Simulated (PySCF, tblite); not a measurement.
# C6H7BrO2Si: geometry, infrared bands and NMR shifts

Wanted: the infrared bands and NMR shifts of C6H7BrO2Si (`Cc1coc(C(=O)Br)c1[SiH3]`), by calculation.

Computed with tblite 0.8.0 and PySCF 2.14.0, with density-fitted response routines of our own, on a single molecule in the gas phase. Atoms count from 0, in the outputs and in this text.

### 1 The molecule as given

17 atoms, charge 0, multiplicity 1; geometry from: force field or distance geometry start.

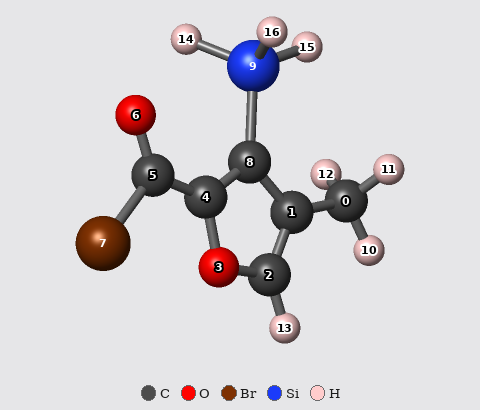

As it starts; carbon dark grey, oxygen red, bromine brown, silicon blue, hydrogen pink, atoms numbered.

### 2 Geometry optimisation with GFN2-xTB

What the job is given:

```
{"job": {"kind": "relax", "xc": "GFN2-xTB", "basis": "xTB"}, "charge": 0, "multiplicity": 1}
C     -2.296200    -0.585400     0.439700
C     -1.037800    -0.409300    -0.320100
C     -0.811800    -0.749900    -1.628800
O      0.447700    -0.458400    -2.018400
C      1.102600     0.062100    -0.919900
C      2.485300     0.449900    -1.075700
O      3.201500     0.937500    -0.203600
Br     3.343800     0.205300    -2.771500
C      0.221500     0.105700     0.137900
Si     0.608800     0.745300     1.848100
H     -3.087600    -1.017900    -0.196100
H     -2.672300     0.380300     0.806400
H     -2.166500    -1.248000     1.306800
H     -1.445700    -1.174400    -2.404700
H      1.689700    -0.050000     2.468000
H     -0.589200     0.637500     2.726900
H      0.999200     2.181800     1.795100
```

Command:

```
> OMP_NUM_THREADS=1 python probes_run.py task.json out
```

The driver reads the jobs from task.json and runs them one after another.

The log of the run:

```text
step      E/eV     max force
  0    -825.94936    2.740
  1    -826.02530    2.991
  2    -826.09420    0.553
  3    -826.11668    0.567
  4    -826.14550    0.416
  5    -826.15789    0.381
  6    -826.17483    0.373
  7    -826.18264    0.310
  8    -826.18741    0.213
  9    -826.19037    0.154
 10    -826.19265    0.172
 11    -826.19388    0.106
 12    -826.19457    0.062
 13    -826.19513    0.075
 14    -826.19581    0.093
 15    -826.19668    0.094
 16    -826.19782    0.085
 17    -826.19917    0.110
 18    -826.20056    0.096
 19    -826.20180    0.080
 20    -826.20281    0.072
 21    -826.20362    0.077
 22    -826.20437    0.085
 23    -826.20512    0.077
 24    -826.20590    0.069
 25    -826.20671    0.079
 26    -826.20749    0.089
 27    -826.20812    0.077
 28    -826.20852    0.050
 29    -826.20876    0.033
 30    -826.20895    0.036
 31    -826.20910    0.031
 32    -826.20920    0.026
 33    -826.20926    0.019
 34    -826.20929    0.018
 35    -826.20932    0.014
 36    -826.20934    0.011
 37    -826.20935    0.008
```

Relaxation path: (not every step is listed)

```
step  energy from step 0 (eV)  largest force (eV/Å)
   0                   0.0000                2.7396
   1                  -0.0759                2.9905
   2                  -0.1448                0.5526
   3                  -0.1673                0.5671
   4                  -0.1961                0.4160
   5                  -0.2085                0.3810
   6                  -0.2255                0.3729
   7                  -0.2333                0.3105
   8                  -0.2381                0.2129
  10                  -0.2433                0.1723
  12                  -0.2452                0.0618
  14                  -0.2465                0.0930
  16                  -0.2485                0.0851
  18                  -0.2512                0.0960
  20                  -0.2535                0.0716
  22                  -0.2550                0.0845
  24                  -0.2565                0.0689
  26                  -0.2581                0.0885
  28                  -0.2592                0.0505
  30                  -0.2596                0.0361
  32                  -0.2598                0.0261
  33                  -0.2599                0.0194
  34                  -0.2599                0.0185
  35                  -0.2600                0.0143
  36                  -0.2600                0.0107
  37                  -0.2600                0.0081
```

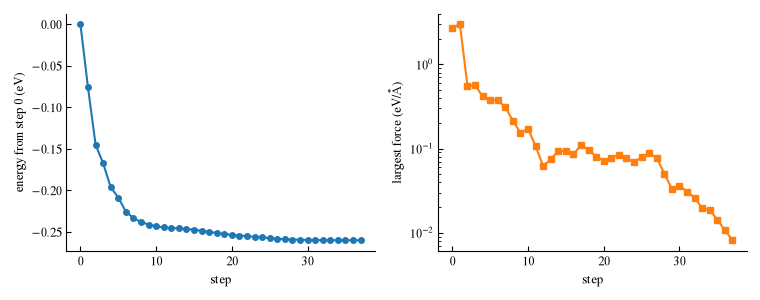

Energy and force, step by step.

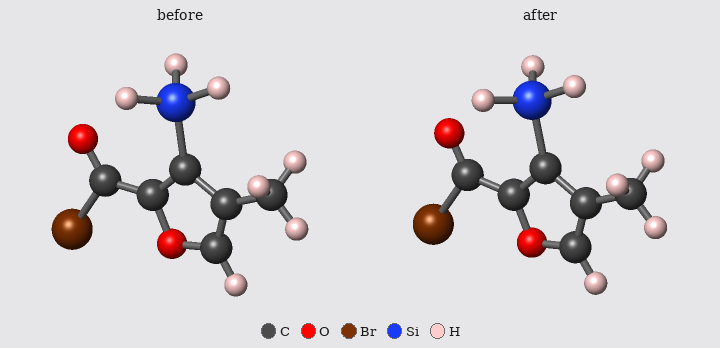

The geometry before (left) and after (right).

Close pairs (by a distance rule), those that changed most:

```
   bond  before (Å)  after (Å)  change (Å)
 C5–Br7       1.916      1.959      +0.043
  C5–O6       1.229      1.194      -0.035
Si9–H16       1.490      1.458      -0.031
  O3–C4       1.381      1.351      -0.030
  C4–C5       1.444      1.421      -0.023
Si9–H15       1.490      1.467      -0.023
Si9–H14       1.478      1.458      -0.020
  C1–C8       1.436      1.417      -0.019
```

The final coordinates are the input of the step that follows.

### 3 Infrared spectrum with GFN2-xTB

What the job is given:

```
{"job": {"kind": "ir", "xc": "GFN2-xTB", "basis": "xTB"}, "charge": 0, "multiplicity": 1}
C     -2.297903    -0.586631     0.423419
C     -1.034016    -0.423979    -0.341648
C     -0.810622    -0.750569    -1.655957
O      0.440445    -0.473440    -2.027738
C      1.050209     0.044864    -0.939258
C      2.406896     0.468592    -0.933603
O      3.009260     0.933709    -0.013044
Br     3.299408     0.225477    -2.660878
C      0.187961     0.103077     0.143742
Si     0.698168     0.770125     1.828850
H     -3.071223    -1.018562    -0.205992
H     -2.639377     0.378322     0.793377
H     -2.135467    -1.235553     1.281927
H     -1.459544    -1.176764    -2.397265
H      1.768665    -0.075724     2.343666
H     -0.488247     0.657780     2.683557
H      1.068388     2.171306     1.666935
```

The log of the run:

```text
mode    cm-1     km/mol
  1      51.5      0.01
  2      79.0      4.36
  3      91.0      0.05
  4      94.9      0.54
  5     140.0      2.17
  6     170.2      0.28
  7     204.5      0.11
  8     228.8      0.17
  9     292.7      0.71
 10     328.5      8.09
 11     366.5      2.01
 12     441.5     18.02
 13     516.7     20.40
 14     556.0      9.91
 15     563.5     70.47
 16     572.4     79.92
 17     613.1     17.54
 18     662.5      6.17
 19     677.0      8.88
 20     741.6    129.17
 21     775.5    458.55
 22     785.5      3.04
 23     794.4    144.88
 24     800.4    197.17
 25     991.8      5.88
 26    1025.5     32.56
 27    1038.3      6.58
 28    1095.7      1.88
 29    1148.1     31.10
 30    1229.3     23.05
 31    1306.1    153.64
 32    1370.1    149.12
 33    1401.8      5.25
 34    1468.1      8.62
 35    1474.6     10.93
 36    1490.0    110.37
 37    1563.3     18.63
 38    1769.4    440.02
 39    2245.8    320.63
 40    2307.8    100.89
 41    2317.8    318.99
 42    3020.7     13.96
 43    3031.8     12.68
 44    3053.0     18.77
 45    3158.4      1.74
```

Which atoms move in the most intense modes:

```
cm⁻¹  km/mol                                  atoms
 776   458.6                       C5 34 %, O3 18 %
 794   144.9           H15 55 %, H16 21 %, H14 21 %
 800   197.2  H15 32 %, H14 19 %, H16 19 %, C5 11 %
1306   153.6     C4 48 %, O3 12 %, C1 12 %, C8 11 %
1370   149.1              C1 29 %, C4 29 %, C8 21 %
1769   440.0                       C5 61 %, O6 36 %
2246   320.6                               H15 97 %
2318   319.0                     H14 49 %, H16 46 %
```

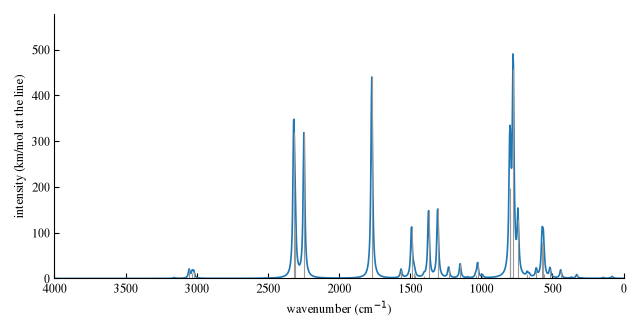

The infrared spectrum from these modes, unscaled. Lines are broadened to a width of 14 cm⁻¹ (Lorentzian).

### 4 NMR shieldings: PBE0/pcSseg-1

Settings changed since step 3:

```diff
@@ -1,2 +1,2 @@
-{"job": {"kind": "ir", "xc": "GFN2-xTB", "basis": "xTB"}, "charge": 0, "multiplicity": 1}
+{"job": {"kind": "nmr", "xc": "PBE0", "basis": "pcSseg-1"}, "charge": 0, "multiplicity": 1}
 C     -2.297903    -0.586631     0.423419
```

Level: GIAO PBE0/pcSseg-1 NMR shielding, non-relativistic, gas phase.

The log of the run:

```text
coarse grid: 72488 points
cycle   1  E = -3245.5929335146  dE =  6.422e-01  |g| = 1.098e+00  |ddm| = 4.270e+00
cycle   2  E = -3244.9460125583  dE =  6.469e-01  |g| = 2.042e+00  |ddm| = 2.613e+00
cycle   3  E = -3245.7155822575  dE = -7.696e-01  |g| = 4.257e-01  |ddm| = 2.282e+00
cycle   4  E = -3245.7461309569  dE = -3.055e-02  |g| = 1.757e-01  |ddm| = 5.608e-01
cycle   5  E = -3245.7520614716  dE = -5.931e-03  |g| = 5.465e-02  |ddm| = 1.936e-01
cycle   6  E = -3245.7525865071  dE = -5.250e-04  |g| = 2.046e-02  |ddm| = 6.621e-02
cycle   7  E = -3245.7526894331  dE = -1.029e-04  |g| = 4.429e-03  |ddm| = 2.344e-02
cycle   8  E = -3245.7526934333  dE = -4.000e-06  |g| = 1.309e-03  |ddm| = 4.600e-03
final grid: 152272 points
cycle   9  E = -3245.7527449425  dE =  5.861e-07  |g| = 2.149e-03  |ddm| = 4.313e-03
cycle  10  E = -3245.7527418835  dE =  3.059e-06  |g| = 4.266e-03  |ddm| = 6.380e-03
cycle  11  E = -3245.7527459749  dE = -4.091e-06  |g| = 5.203e-04  |ddm| = 4.527e-03
cycle  12  E = -3245.7527460281  dE = -5.322e-08  |g| = 7.422e-05  |ddm| = 4.598e-04
cycle  13  E = -3245.7527460292  dE = -1.091e-09  |g| = 1.472e-05  |ddm| = 7.040e-05
cycle  14  E = -3245.7527460292  dE = -4.366e-11  |g| = 8.700e-06  |ddm| = 2.487e-05
converged SCF energy = -3245.7527460292

GIAO shielding tensors (ppm)
atom      isotropic    diamagn.    paramagn.     s11        s22        s33       span
  0 C      173.834     244.240     -70.406    163.007    172.384    186.111     23.104
  1 C       49.080     264.397    -215.318    -27.204     30.350    144.095    171.299
  2 C       33.041     251.587    -218.546    -45.729     46.216     98.637    144.366
  3 O       12.117     398.603    -386.485   -147.863    -39.010    223.224    371.087
  4 C       30.370     263.742    -233.372    -40.513     47.893     83.730    124.242
  5 C       13.207     243.038    -229.832    -66.144     48.688     57.076    123.220
  6 O     -225.158     400.286    -625.445   -645.304   -262.616    232.444    877.748
  7 Br    1661.169    3122.245   -1461.077    809.987   1387.687   2785.833   1975.847
  8 C       49.053     257.515    -208.463    -23.298     -0.538    170.994    194.291
  9 Si     437.731     882.652    -444.921    428.410    433.715    451.067     22.657
 10 H       29.440      27.974       1.467     24.153     28.400     35.768     11.615
 11 H       29.282      28.873       0.409     24.412     28.029     35.404     10.992
 12 H       29.281      28.881       0.400     24.406     28.039     35.399     10.992
 13 H       24.026      31.871      -7.845     20.722     25.065     26.292      5.571
 14 H       27.228      29.855      -2.627     23.388     26.129     32.168      8.781
 15 H       27.316      30.476      -3.159     22.635     27.389     31.925      9.291
 16 H       27.228      29.852      -2.624     23.390     26.125     32.171      8.781
```

Run time: 95 s. Hardware: 1 thread of Arm Neoverse V1, shared host; peak memory 1.1 GiB.

The references, computed at this level on geometries of the same kind, shield at (ppm): 1H TMS 31.72, 13C TMS 186.9, 29Si TMS 349.2, 17O H2O 336.1, 79Br HBr 2622. Their shielding less the atom's gives the shift. The references are single molecules in the gas phase, so shifts against H2O, NH3, PH3, H3PO4 or CFCl3 are not on the usual liquid scales and can be off by tens of ppm. Atoms listed in one row are averaged.

```
        atoms                                          environment  σ (ppm)  δ (ppm)  δ scaled to CDCl3
           C5                                      carbonyl carbon     13.2    173.7              152.8
           C4  substituted aromatic carbon next to the ring oxygen     30.4    156.6              150.9
           C2                  aromatic CH next to the ring oxygen     33.0    153.9              148.3
           C8                          substituted aromatic carbon     49.1    137.9              132.6
           C1                          substituted aromatic carbon     49.1    137.8              132.6
           C0                    methyl carbon on an aromatic ring    173.8     13.1               10.9
          H13   hydrogen on an aromatic CH next to the ring oxygen    24.03     7.69               7.36
H14, H15, H16                    hydrogen on a silicon bonded to C    27.26     4.46                  –
H10, H11, H12      hydrogen on a methyl carbon on an aromatic ring    29.33     2.38               2.35
           O6                                      carbonyl oxygen   -225.2    561.2                  –
           O3                                 aromatic ring oxygen     12.1    324.0                  –
          Br7                                  bromine bonded to C     1661      961                  –
          Si9                             silicon bonded to C, 3 H    437.7    -88.6                  –
```

The scaled column applies a straight-line fit of computed shieldings to shifts measured in CDCl3, with any fitted terms for Cl, Br or S neighbours (root-mean-square error 0.16 ppm for H, 1.9 ppm for C).

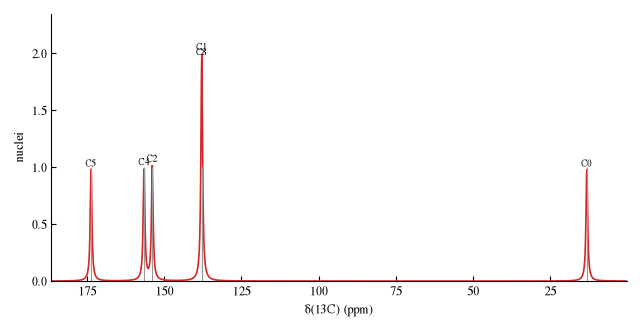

13C lines at the computed shifts, without couplings. Lines are broadened to a width of 0.64 ppm (Lorentzian).

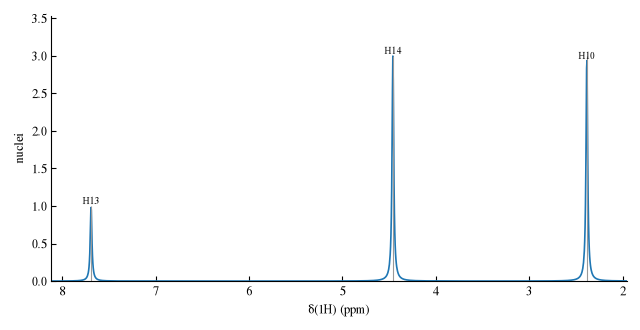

1H lines at the computed shifts, without couplings. Lines are broadened to a width of 0.02 ppm (Lorentzian).

The run also stored atomic charges by several schemes (e):

```
atoms  Mulliken    IAO  Hirshfeld  ESP fit
   C0     -0.10  -0.43      -0.11    -0.64
   C1     -0.40  -0.03      -0.02     0.08
   C2      0.25   0.03       0.03     0.00
   O3     -0.35  -0.20      -0.05    -0.27
   C4      0.25   0.10       0.03     0.28
   C5      0.28   0.30       0.14     0.19
   O6     -0.33  -0.36      -0.18    -0.31
  Br7     -0.15  -0.07      -0.07    -0.09
   C8     -0.30  -0.28      -0.10    -0.18
  Si9      0.58   0.61       0.31     0.36
```

IAO charges:

C0 -0.43; C1 -0.03; C2 0.03; O3 -0.20; C4 0.10; C5 0.30; O6 -0.36; Br7 -0.07; C8 -0.28; Si9 0.61; H10 0.15; H11 0.16; H12 0.16; H13 0.18; H14 -0.10; H15 -0.13; H16 -0.10

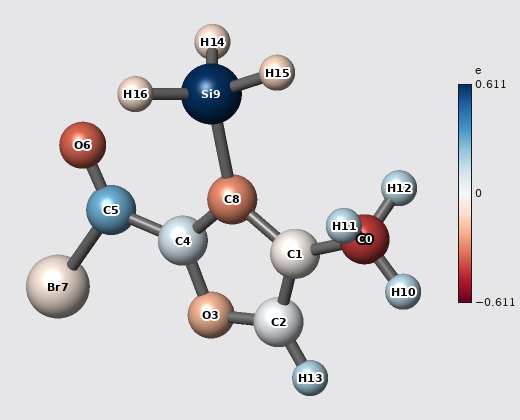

IAO charges, as colours on the atoms.

Mayer bond orders: C0–C1 1.08, C1–C2 1.53, C2–O3 1.13, O3–C4 1.03, C4–C5 0.94, C5–O6 1.94, C5–Br7 1.02, C4–C8 1.41, C8–Si9 0.87, C8–C1 1.29.

Ring of atoms C1, C2, O3, C4, C8: NICS(0) -10.1, NICS(1) -10.2, NICS(1)zz -23.4 ppm (means of both faces).

Orbitals, density, ELF and potential are computed afterwards from the orbital file.

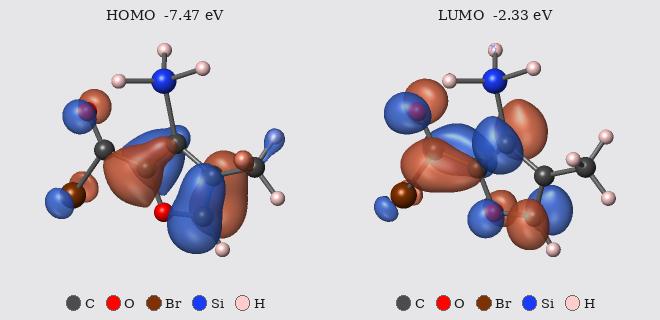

PBE0/pcSseg-1 orbitals near the gap, drawn at the value that encloses 70 % of each; the two colours are the two signs.

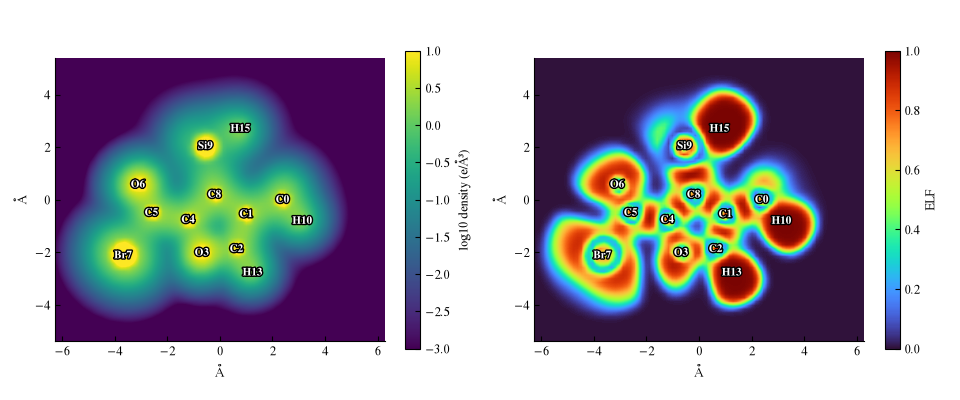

Density (left) and ELF (right) in a plane through or near 13 of the atoms.

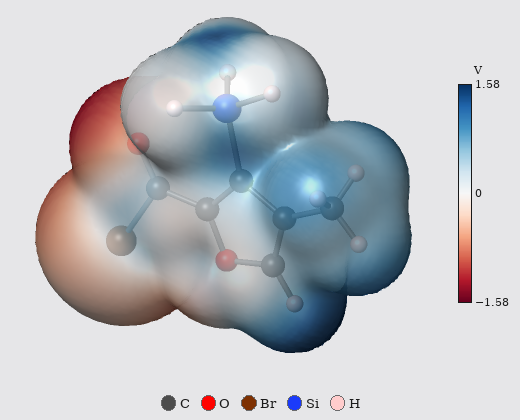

Electrostatic potential on the surface of density 0.002 e/bohr³; red is low, blue high. It runs from -1.33 V near O6 to 1.58 V near H13.

### 5 Summary of results

| quantity | value |
| --- | --- |
| strongest single infrared mode (GFN2-xTB) | 776 cm⁻¹, 459 km/mol |
| zero-point energy (GFN2-xTB) | 68.7 kcal/mol |
| 13C shifts against TMS (PBE0/pcSseg-1) | 173.7, 156.6, 153.9, 137.9, 137.8, 13.1 ppm |
| 1H shifts against TMS (PBE0/pcSseg-1, means over atoms taken as alike) | 7.69, 4.46, 2.38 ppm |
| 17O shifts against H2O (PBE0/pcSseg-1) | 561.2, 324.0 ppm |
| 79Br shifts against HBr (PBE0/pcSseg-1) | 961 ppm |
| 29Si shifts against TMS (PBE0/pcSseg-1) | -88.6 ppm |
| surface potential, least and greatest | -1.33 V and 1.58 V |

In words: Relaxing lowered the energy by 0.260 eV in 37 steps; the close pair that moved most is C5–Br7, from 1.916 to 1.959 Å. All 45 modes are real, so the xTB geometry is a minimum. The strongest single mode, at 776 cm⁻¹, is spread over many atoms; the largest shares are those of C5, O3. GFN2-xTB is a fitted tight-binding method: band positions and strengths are rough. Its intensities can rank the bands wrongly. C5 stands next to heavy halogen, whose spin-orbit shielding this run leaves out, so the computed shift lies too far downfield, most of all for carbon beside Br or I. At PBE0/pcSseg-1: The widest tensor belongs to Br7: span 1976 ppm, with a paramagnetic part of -1461 ppm. NICS(1)zz of -23 ppm above the planar ring from C1 marks a diatropic (aromatic) ring current. By nearest atom (PBE0/pcSseg-1), the HOMO sits on C2, C4 about 27 % each; C1 15 % and the LUMO on C5 23 %; C8 18 %. Spin-orbit coupling is left out, which matters for shieldings and couplings at and beside the heavy atoms.
